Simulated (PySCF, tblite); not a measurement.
# C3H4N2S: tautomers, NMR shifts, part 2 of 4

tblite 0.8.0 and PySCF 2.14.0. Atoms count from 0. The steps go on from the part before.

## Step 9: Optimising the geometry with GFN2-xTB

This step treats C3H4N2S, `C=C1NC=NS1`.

The job: settings as JSON, then the geometry in Å.

```
{"job": {"kind": "relax", "xc": "GFN2-xTB", "basis": "xTB"}, "charge": 0, "multiplicity": 1}
C      1.896900    -0.112900     0.046100
C      0.592400     0.207500    -0.049400
N     -0.525100    -0.631100     0.108700
C     -1.758900     0.030200    -0.053100
N     -1.758000     1.262400    -0.251100
S     -0.107600     1.839700    -0.349000
H      2.249700    -1.101300     0.230500
H      2.596600     0.723200    -0.082700
H     -0.428800    -1.675700     0.298200
H     -2.739400    -0.532700     0.056700
```

The log of the run:

```text
step      E/eV     max force
  0    -476.56719    2.609
  1    -476.73148    1.997
  2    -476.81709    0.728
  3    -476.84289    0.384
  4    -476.84763    0.204
  5    -476.85233    0.157
  6    -476.85401    0.158
  7    -476.85547    0.144
  8    -476.85669    0.116
  9    -476.85754    0.098
 10    -476.85831    0.082
 11    -476.85899    0.084
 12    -476.85947    0.085
 13    -476.85988    0.079
 14    -476.86041    0.100
 15    -476.86110    0.102
 16    -476.86160    0.057
 17    -476.86177    0.022
 18    -476.86179    0.010
 19    -476.86180    0.010
 20    -476.86181    0.008
```

Relaxation path:

```
step  energy from step 0 (eV)  largest force (eV/Å)
   0                   0.0000                2.6093
   1                  -0.1643                1.9973
   2                  -0.2499                0.7279
   3                  -0.2757                0.3837
   4                  -0.2804                0.2036
   5                  -0.2851                0.1566
   6                  -0.2868                0.1580
   7                  -0.2883                0.1441
   8                  -0.2895                0.1162
   9                  -0.2903                0.0980
  10                  -0.2911                0.0823
  11                  -0.2918                0.0845
  12                  -0.2923                0.0851
  13                  -0.2927                0.0785
  14                  -0.2932                0.1005
  15                  -0.2939                0.1018
  16                  -0.2944                0.0565
  17                  -0.2946                0.0223
  18                  -0.2946                0.0101
  19                  -0.2946                0.0101
  20                  -0.2946                0.0078
```

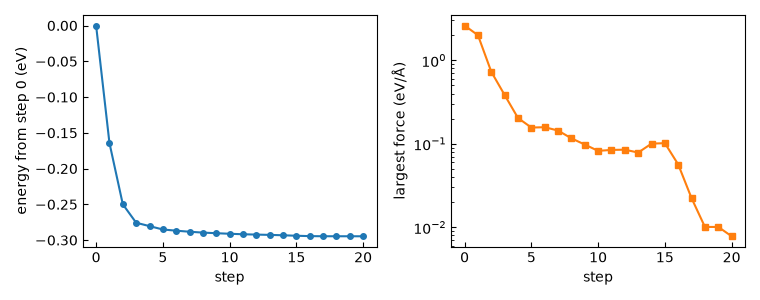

Energy and force, step by step.

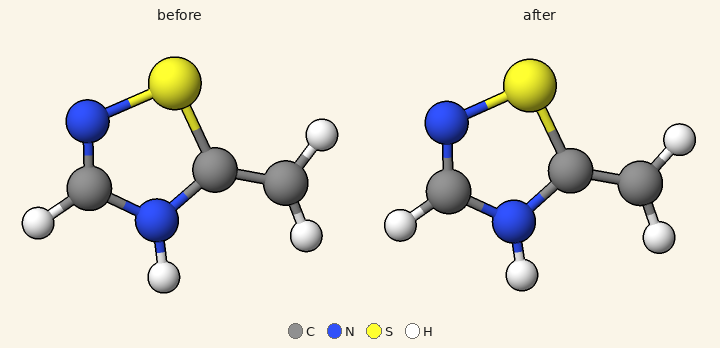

Before and after, at one scale.

Close pairs (by a distance rule), those that changed most:

```
 bond  before (Å)  after (Å)  change (Å)
N4–S5       1.751      1.677      -0.074
N2–H8       1.066      1.006      -0.060
C3–H9       1.136      1.076      -0.060
N2–C3       1.409      1.361      -0.048
C3–N4       1.248      1.275      +0.027
C0–H7       1.098      1.071      -0.026
C1–S5       1.801      1.779      -0.022
C0–C1       1.347      1.330      -0.017
```

The final coordinates are the input of the step that follows.

## Step 10: Harmonic vibrations with GFN2-xTB

The job: settings as JSON, then the geometry in Å.

```
{"job": {"kind": "ir", "xc": "GFN2-xTB", "basis": "xTB"}, "charge": 0, "multiplicity": 1}
C      1.849471    -0.086804     0.041144
C      0.560350     0.228997    -0.037780
N     -0.525694    -0.627397     0.101697
C     -1.724110     0.003034    -0.032341
N     -1.719615     1.256743    -0.261803
S     -0.146593     1.832765    -0.342466
H      2.166774    -1.095944     0.231516
H      2.607297     0.660201    -0.083277
H     -0.408179    -1.609922     0.282498
H     -2.641937    -0.552365     0.055756
```

The log of the run:

```text
mode    cm-1     km/mol
  1     173.5      1.18
  2     317.7      1.22
  3     425.7    116.15
  4     469.9      4.04
  5     525.8      0.23
  6     528.0      3.39
  7     636.8      1.50
  8     640.5      3.40
  9     727.0     37.56
 10     754.9     41.98
 11     824.2      1.65
 12     837.4     32.21
 13     934.1      2.48
 14    1092.2     10.34
 15    1143.7      0.47
 16    1227.2     27.56
 17    1311.0     77.32
 18    1397.6     15.23
 19    1604.7     88.66
 20    1691.6    257.15
 21    3116.4     10.51
 22    3123.0     10.77
 23    3181.4     13.56
 24    3478.1     10.46
ZPE 180.409  H(298)-E 197.393  G(298)-E 104.152 kJ/mol  S 312.73 J/(mol K)
```

The strongest bands and the atoms that carry them (share of the mass-weighted mode):

```csv
cm⁻¹,km/mol,atoms
426,116.2,"H8 68 %, N2 16 %"
727,37.6,"N4 41 %, S5 30 %, C3 11 %"
755,42.0,"H7 51 %, H6 29 %, C0 19 %"
837,32.2,"N4 36 %, C3 35 %, N2 13 %"
1227,27.6,"H9 51 %, N2 17 %, C1 13 %"
1311,77.3,"N2 42 %, C3 25 %, H8 17 %"
1605,88.7,"C3 57 %, N4 38 %"
1692,257.1,"C1 56 %, C0 35 %"
```

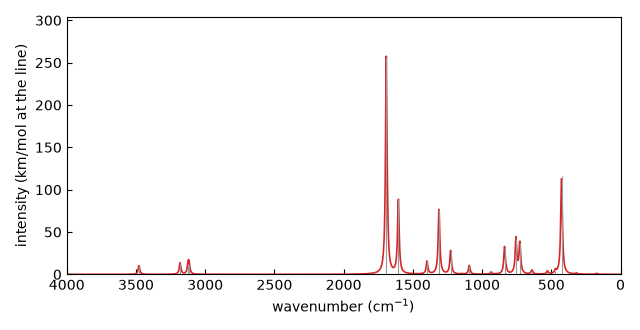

The infrared spectrum from these modes, unscaled. Lines are broadened to a width of 14 cm⁻¹ (Lorentzian).

## Step 11: Relaxing the molecule at PBE0-D3(BJ)/def2-SVP

This step treats C₃H₄N₂S, `C=C1NC=NS1`.

The job, as its differences from that of step 10:

```diff
@@ -1,2 +1,2 @@
-{"job": {"kind": "ir", "xc": "GFN2-xTB", "basis": "xTB"}, "charge": 0, "multiplicity": 1}
+{"job": {"xc": "PBE0", "basis": "def2-SVP", "d3": "d3bj", "grid": 1, "kind": "geom"}, "charge": 0, "multiplicity": 1}
 C      1.849471    -0.086804     0.041144
```

The log of the run:

```text
step   0  E = -623.70025696  max force = 0.015271
step   1  E = -623.70193180  max force = 0.003083
step   2  E = -623.70195433  max force = 0.000372
step   3  E = -623.70195518  max force = 0.000066
optimisation converged
```

Wall time 14 s (1 thread of Intel Xeon Platinum 8488C, shared host); peak memory 0.48 GiB.

The steps of the relaxation:

```csv
step,energy from step 0 (eV),largest force component (eV/Å)
0,0.0000,0.7853
1,-0.0456,0.1585
2,-0.0462,0.0191
3,-0.0462,0.0034
```

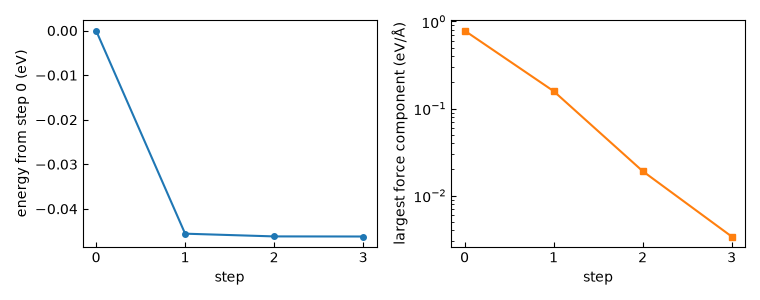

Energy and largest force along the relaxation.

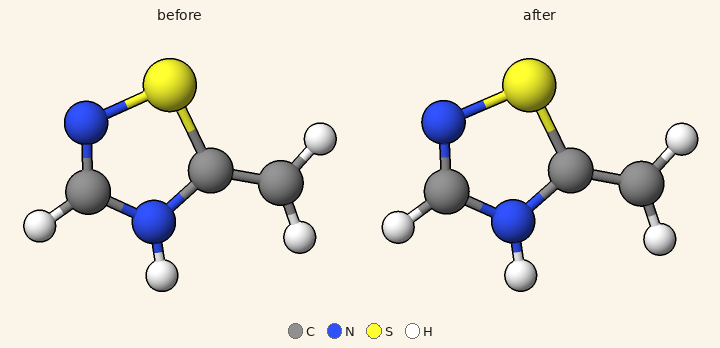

The geometry before (left) and after (right).

Distances of close pairs at the start and the end, largest changes first:

| bond | before (Å) | after (Å) | change (Å) |
| --- | --- | --- | --- |
| N4–S5 | 1.677 | 1.705 | +0.028 |
| C3–H9 | 1.076 | 1.094 | +0.018 |
| C0–H7 | 1.071 | 1.089 | +0.018 |
| C0–H6 | 1.075 | 1.091 | +0.016 |
| C0–C1 | 1.330 | 1.343 | +0.014 |
| N2–C3 | 1.361 | 1.367 | +0.007 |
| C3–N4 | 1.275 | 1.281 | +0.006 |
| N2–H8 | 1.006 | 1.011 | +0.005 |

The next job starts from the end point, and lists it.

```csv
at the end point,value
point group (found at 0.08 Å tolerance),Cs
"rotational constants (GHz, main isotopes)","5.445, 3.413, 2.098"
dipole moment (D),3.45
```

## Step 12: Single point (C3H4N2S, C=C1NC=NS1): wB97X-D3(BJ)/def2-TZVP

Geometry: PBE0-D3(BJ)/def2-SVP.

The job: settings as JSON, then the geometry in Å.

```
{"job": {"kind": "sp", "xc": "wB97X", "basis": "def2-TZVP", "d3": "d3bj", "grid": 2}, "charge": 0, "multiplicity": 1}
C      1.869774    -0.093946     0.053315
C      0.570647     0.236123    -0.036176
N     -0.528122    -0.609574     0.102167
C     -1.737609     0.011307    -0.044735
N     -1.751298     1.269125    -0.285795
S     -0.142072     1.829698    -0.355249
H      2.173549    -1.122365     0.254886
H      2.644557     0.660482    -0.074457
H     -0.422426    -1.597121     0.292148
H     -2.657633    -0.574126     0.046069
```

The log of the run:

```text
coarse grid: 9488 points
cycle   1  E = -624.5145508407  dE =  1.329e+00  |g| = 5.186e-01  |ddm| = 2.655e+00
cycle   2  E = -624.5186497369  dE = -4.099e-03  |g| = 5.854e-01  |ddm| = 7.024e-01
cycle   3  E = -624.5903039066  dE = -7.165e-02  |g| = 7.874e-02  |ddm| = 3.372e-01
cycle   4  E = -624.5915725736  dE = -1.269e-03  |g| = 4.153e-02  |ddm| = 8.792e-02
cycle   5  E = -624.5920005649  dE = -4.280e-04  |g| = 1.098e-02  |ddm| = 3.943e-02
cycle   6  E = -624.5920456629  dE = -4.510e-05  |g| = 3.589e-03  |ddm| = 1.826e-02
cycle   7  E = -624.5920514297  dE = -5.767e-06  |g| = 1.833e-03  |ddm| = 6.490e-03
final grid: 88848 points
cycle   8  E = -624.5792838911  dE = -3.897e-05  |g| = 3.473e-03  |ddm| = 3.917e-02
cycle   9  E = -624.5792849709  dE = -1.080e-06  |g| = 3.185e-03  |ddm| = 4.807e-03
cycle  10  E = -624.5792870236  dE = -2.053e-06  |g| = 3.692e-04  |ddm| = 1.910e-03
cycle  11  E = -624.5792870846  dE = -6.103e-08  |g| = 3.315e-04  |ddm| = 6.611e-04
cycle  12  E = -624.5792871141  dE = -2.941e-08  |g| = 6.608e-05  |ddm| = 2.600e-04
cycle  13  E = -624.5792871178  dE = -3.775e-09  |g| = 5.290e-05  |ddm| = 1.665e-04
converged SCF energy = -624.5792871178
```

It took 12 s on 1 thread of Intel Xeon Platinum 8488C, shared host; peak memory 0.76 GiB.

## Step 13: Single point (C3H4N2S, C=C1NC=NS1): wB97X-D3(BJ)/def2-TZVP in 1,4-dioxane

Geometry: PBE0-D3(BJ)/def2-SVP.

The job, as its differences from that of step 12:

```diff
@@ -1,2 +1,2 @@
-{"job": {"kind": "sp", "xc": "wB97X", "basis": "def2-TZVP", "d3": "d3bj", "grid": 2}, "charge": 0, "multiplicity": 1}
+{"job": {"kind": "sp", "xc": "wB97X", "basis": "def2-TZVP", "d3": "d3bj", "grid": 2, "solvent": "1,4-dioxane"}, "charge": 0, "multiplicity": 1}
 C      1.869774    -0.093946     0.053315
```

The log of the run:

```text
final grid: 88848 points
cycle   1  E = -624.5848621241  dE = -3.789e-04  |g| = 1.974e-02  |ddm| = 7.895e-02
cycle   2  E = -624.5848485819  dE =  1.354e-05  |g| = 2.325e-02  |ddm| = 3.110e-02
cycle   3  E = -624.5849602880  dE = -1.117e-04  |g| = 2.196e-03  |ddm| = 1.291e-02
cycle   4  E = -624.5849621921  dE = -1.904e-06  |g| = 1.017e-03  |ddm| = 4.926e-03
cycle   5  E = -624.5849626455  dE = -4.534e-07  |g| = 3.726e-04  |ddm| = 2.394e-03
cycle   6  E = -624.5849627130  dE = -6.749e-08  |g| = 1.477e-04  |ddm| = 8.071e-04
cycle   7  E = -624.5849627241  dE = -1.106e-08  |g| = 5.664e-05  |ddm| = 2.527e-04
cycle   8  E = -624.5849627265  dE = -2.387e-09  |g| = 1.769e-05  |ddm| = 1.489e-04
converged SCF energy = -624.5849627265
```

It took 12 s on 1 thread of Intel Xeon Platinum 8488C, shared host; peak memory 0.8 GiB.

## Step 14: Single point (C₃H₄N₂S, C=C1NC=NS1): wB97X-D3(BJ)/def2-TZVP in toluene

Geometry: PBE0-D3(BJ)/def2-SVP.

The job, as its differences from that of step 13:

```diff
@@ -1,2 +1,2 @@
-{"job": {"kind": "sp", "xc": "wB97X", "basis": "def2-TZVP", "d3": "d3bj", "grid": 2, "solvent": "1,4-dioxane"}, "charge": 0, "multiplicity": 1}
+{"job": {"kind": "sp", "xc": "wB97X", "basis": "def2-TZVP", "d3": "d3bj", "grid": 2, "solvent": "toluene"}, "charge": 0, "multiplicity": 1}
 C      1.869774    -0.093946     0.053315
```

The log of the run:

```text
final grid: 88848 points
cycle   1  E = -624.5852857477  dE = -4.380e-04  |g| = 2.098e-02  |ddm| = 8.445e-02
cycle   2  E = -624.5852726635  dE =  1.308e-05  |g| = 2.456e-02  |ddm| = 3.327e-02
cycle   3  E = -624.5853973089  dE = -1.246e-04  |g| = 2.371e-03  |ddm| = 1.366e-02
cycle   4  E = -624.5853995737  dE = -2.265e-06  |g| = 1.097e-03  |ddm| = 5.427e-03
cycle   5  E = -624.5854001017  dE = -5.280e-07  |g| = 3.974e-04  |ddm| = 2.594e-03
cycle   6  E = -624.5854001790  dE = -7.725e-08  |g| = 1.589e-04  |ddm| = 8.612e-04
cycle   7  E = -624.5854001919  dE = -1.289e-08  |g| = 6.073e-05  |ddm| = 2.735e-04
cycle   8  E = -624.5854001947  dE = -2.769e-09  |g| = 1.892e-05  |ddm| = 1.603e-04
converged SCF energy = -624.5854001947
```

Wall time 13 s (1 thread of Intel Xeon Platinum 8488C, shared host); peak memory 0.81 GiB.

## Step 15: Optimising the geometry with GFN2-xTB

This step treats C3H4N2S, `C=C1N=CNS1`.

The job: settings as JSON, then the geometry in Å.

```
{"job": {"kind": "relax", "xc": "GFN2-xTB", "basis": "xTB"}, "charge": 0, "multiplicity": 1}
C      2.128000    -0.068400     0.191200
C      0.782500     0.055700     0.193800
N     -0.123100    -0.926400     0.540800
C     -1.360300    -0.664300     0.495800
N     -1.713300     0.636800     0.155200
S     -0.198600     1.525900    -0.187700
H      2.694300     0.805500    -0.090900
H      2.637000    -0.969700     0.450200
H     -2.132100    -1.428600     0.764600
H     -2.696700     1.042800     0.070700
```

The log of the run:

```text
step      E/eV     max force
  0    -476.32003    2.235
  1    -476.45494    1.241
  2    -476.56511    1.365
  3    -476.60497    0.625
  4    -476.62185    0.406
  5    -476.63578    0.374
  6    -476.64537    0.237
  7    -476.64956    0.196
  8    -476.65165    0.135
  9    -476.65265    0.104
 10    -476.65311    0.052
 11    -476.65331    0.036
 12    -476.65342    0.033
 13    -476.65352    0.037
 14    -476.65362    0.037
 15    -476.65374    0.033
 16    -476.65387    0.034
 17    -476.65397    0.034
 18    -476.65404    0.025
 19    -476.65408    0.018
 20    -476.65411    0.019
 21    -476.65413    0.014
 22    -476.65415    0.014
 23    -476.65416    0.009
```

Step by step:

```csv
step,energy from step 0 (eV),largest force (eV/Å)
0,0.0000,2.2350
1,-0.1349,1.2411
2,-0.2451,1.3651
3,-0.2849,0.6246
4,-0.3018,0.4057
5,-0.3158,0.3737
6,-0.3253,0.2372
7,-0.3295,0.1965
8,-0.3316,0.1349
9,-0.3326,0.1039
10,-0.3331,0.0519
11,-0.3333,0.0365
12,-0.3334,0.0326
13,-0.3335,0.0374
14,-0.3336,0.0373
15,-0.3337,0.0329
16,-0.3338,0.0338
17,-0.3339,0.0336
18,-0.3340,0.0250
19,-0.3341,0.0176
20,-0.3341,0.0190
21,-0.3341,0.0140
22,-0.3341,0.0142
23,-0.3341,0.0095
```

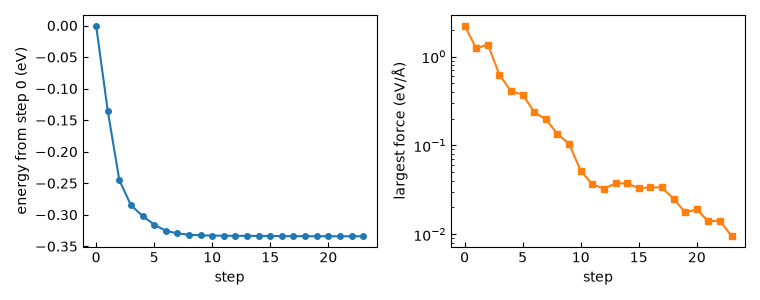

Energy and force, step by step.

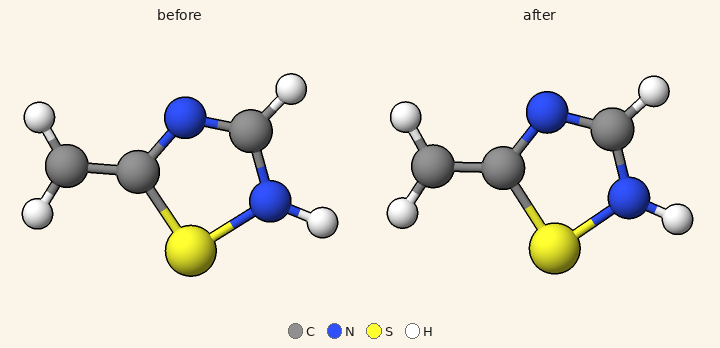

The geometry before (left) and after (right).

Close pairs (by a distance rule), those that changed most:

| bond | before (Å) | after (Å) | change (Å) |
| --- | --- | --- | --- |
| N4–S5 | 1.790 | 1.714 | -0.076 |
| N4–H9 | 1.067 | 1.004 | -0.063 |
| C3–H8 | 1.119 | 1.077 | -0.042 |
| C3–N4 | 1.390 | 1.353 | -0.037 |
| C0–C1 | 1.351 | 1.329 | -0.022 |
| C1–N2 | 1.380 | 1.362 | -0.019 |
| C1–S5 | 1.808 | 1.821 | +0.012 |
| N2–C3 | 1.265 | 1.275 | +0.009 |

The end geometry stands in the next job.

## Step 16: Vibrational analysis with GFN2-xTB

The job: settings as JSON, then the geometry in Å.

```
{"job": {"kind": "ir", "xc": "GFN2-xTB", "basis": "xTB"}, "charge": 0, "multiplicity": 1}
C      2.061786    -0.028053     0.182781
C      0.734199     0.022394     0.221236
N     -0.109896    -0.992516     0.554629
C     -1.340174    -0.662933     0.508342
N     -1.637336     0.606315     0.145534
S     -0.223389     1.517760    -0.180337
H      2.649972     0.826420    -0.091696
H      2.568261    -0.941616     0.430496
H     -2.133214    -1.351565     0.744608
H     -2.552444     1.013102     0.068114
```

The log of the run:

```text
mode    cm-1     km/mol
  1     161.7      3.52
  2     210.8    106.42
  3     321.6      2.00
  4     416.0      6.52
  5     512.0      2.01
  6     575.3     12.08
  7     579.7      1.64
  8     662.6      8.13
  9     720.7     33.95
 10     790.4     36.92
 11     835.4      3.22
 12     847.2      0.50
 13     935.7     15.99
 14    1070.2     14.57
 15    1097.4     87.26
 16    1209.7      1.85
 17    1289.9     97.42
 18    1372.3      0.34
 19    1617.1    226.32
 20    1675.7    139.53
 21    3114.5      8.67
 22    3134.7      0.61
 23    3172.6     14.49
 24    3492.2     39.54
ZPE 178.335  H(298)-E 196.146  G(298)-E 101.097 kJ/mol  S 318.80 J/(mol K)
```

Which atoms move in the most intense modes:

```csv
cm⁻¹,km/mol,atoms
211,106.4,H9 66 %
721,34.0,"N4 40 %, S5 30 %, C3 13 %"
790,36.9,"H6 42 %, H7 34 %, C0 21 %"
1097,87.3,"C1 33 %, H7 16 %, N2 16 %, H8 14 %"
1290,97.4,"C3 38 %, N4 33 %, N2 11 %"
1617,226.3,"C3 54 %, N2 42 %"
1676,139.5,"C1 57 %, C0 36 %"
3492,39.5,H9 93 %
```

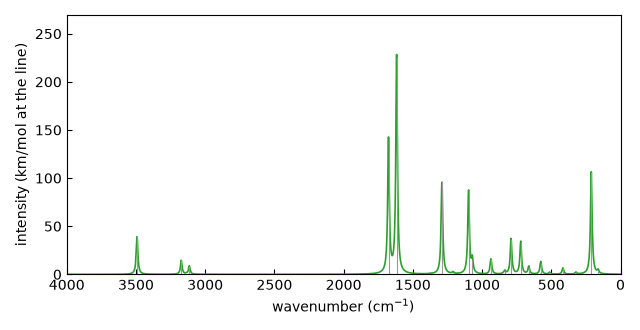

The infrared spectrum from these modes, unscaled. Lines are broadened to a width of 14 cm⁻¹ (Lorentzian).

[end of part 2 of 4]
